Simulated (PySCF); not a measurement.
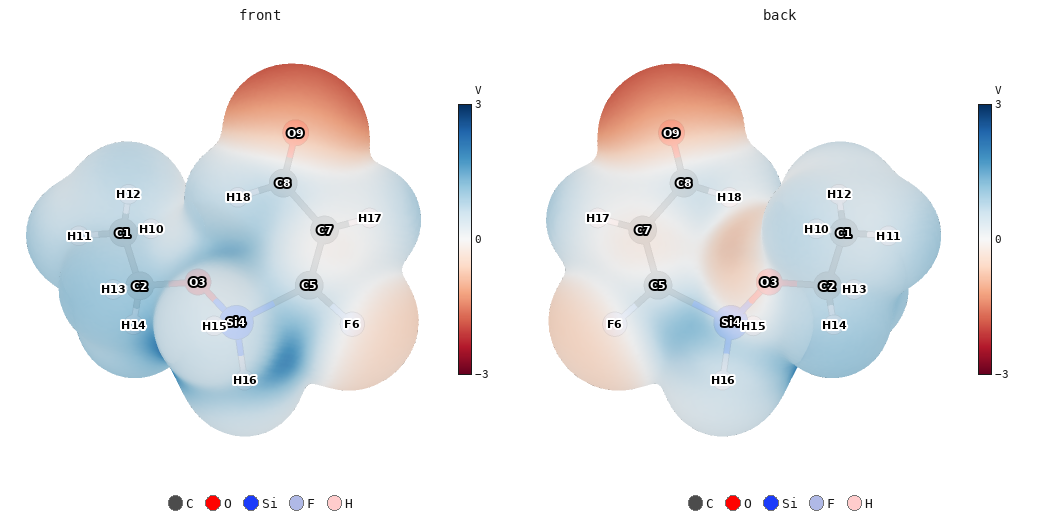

C$_{5}$H$_{9}$FO$_{2}$Si (SMILES CCO[SiH2]/C(F)=C\C=O). The electrostatic potential painted on the density surface at 0.002 e/bohr³, seen from the front and from behind; red is negative and blue positive.

Geometry: GFN2-xTB.

Theory: PySCF 2.14.0, PBE0/pcSseg-1, SCF density, gas phase, non-relativistic.

```xyz
18

C     2.1489    0.6069    1.3156
C     1.8788    0.7746   -0.1706
O     0.6958    0.0946   -0.5067
Si   -0.1307    0.0417   -1.8865
C    -1.6306   -1.0495   -1.4650
F    -1.9545   -1.8481   -2.5056
C    -2.4118   -1.1334   -0.3841
C    -2.2168   -0.3129    0.8004
O    -2.8829   -0.3880    1.8032
H     2.2211   -0.4493    1.5608
H     3.0800    1.0994    1.5811
H     1.3387    1.0408    1.8956
H     1.7730    1.8348   -0.4265
H     2.7066    0.3649   -0.7601
H    -0.5994    1.3619   -2.3201
H     0.6062   -0.6146   -2.9659
H    -3.2387   -1.8335   -0.3572
H    -1.3926    0.4160    0.7134
```

Which sites attract a positive test charge, and which a negative one?

Answer. A positive charge is drawn to the negative regions and a negative charge to the positive ones. The most negative region (about −1.8 V) lies over O9, the most positive (about +2.0 V) over Si4. O9 is a likely acceptor of a hydrogen bond.

How polar is the molecule by this calculation?

Answer. Its dipole moment is 4.42 D.

Time and hardware: the PBE0/pcSseg-1 NMR shielding run behind this (18 atoms in its input) took 87 s on one thread of Arm Neoverse N1, with a peak memory of 0.92 GiB. The host was shared with other jobs.
